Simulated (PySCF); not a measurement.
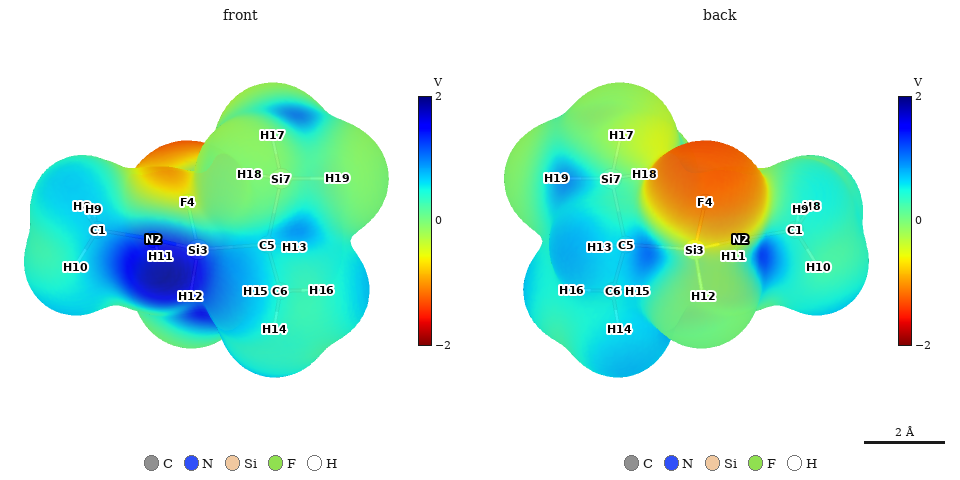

Figure. C₃H₁₂FNSi₂. The electrostatic potential painted on the density surface at 0.002 e/bohr³, seen from the front and from behind; red is negative and blue positive.

Geometry: GFN2-xTB.

Method: CAM-B3LYP/def2-SVPD, SCF density, gas phase in PySCF 2.14.0.

```xyz
19

C    -2.8800    0.5156   -0.5518
N    -1.4801    0.5859   -0.1983
Si   -0.6100   -0.7153    0.4908
F    -0.9428   -1.9749   -0.4671
C     1.2424   -0.3323    0.4281
C     1.6216    0.7927    1.3925
Si    1.8882    0.0177   -1.3332
H    -3.0876    1.1871   -1.3867
H    -3.1082   -0.5021   -0.8567
H    -3.5366    0.7826    0.2830
H    -1.1965    1.5257    0.0285
H    -1.0561   -1.2038    1.7976
H     1.7440   -1.2407    0.7763
H     1.2952    0.5686    2.4076
H     1.1619    1.7323    1.0925
H     2.7004    0.9419    1.4116
H     1.5911   -1.1013   -2.2238
H     1.2989    1.2598   -1.8436
H     3.3443    0.2001   -1.2549
```

Describe the electrostatic potential map.

Answer. The most negative region (about −1.3 V, or −30 kcal/mol for a unit charge) lies over F4, the most positive (about +1.8 V, or +42 kcal/mol for a unit charge) over H11.

Cost: the TDDFT CAM-B3LYP/def2-SVPD run behind this (19 atoms in its input) took 83 s of wall time on one thread of Arm Neoverse V1, with a peak memory of 1.2 GiB. The host was shared, so the time is rough.
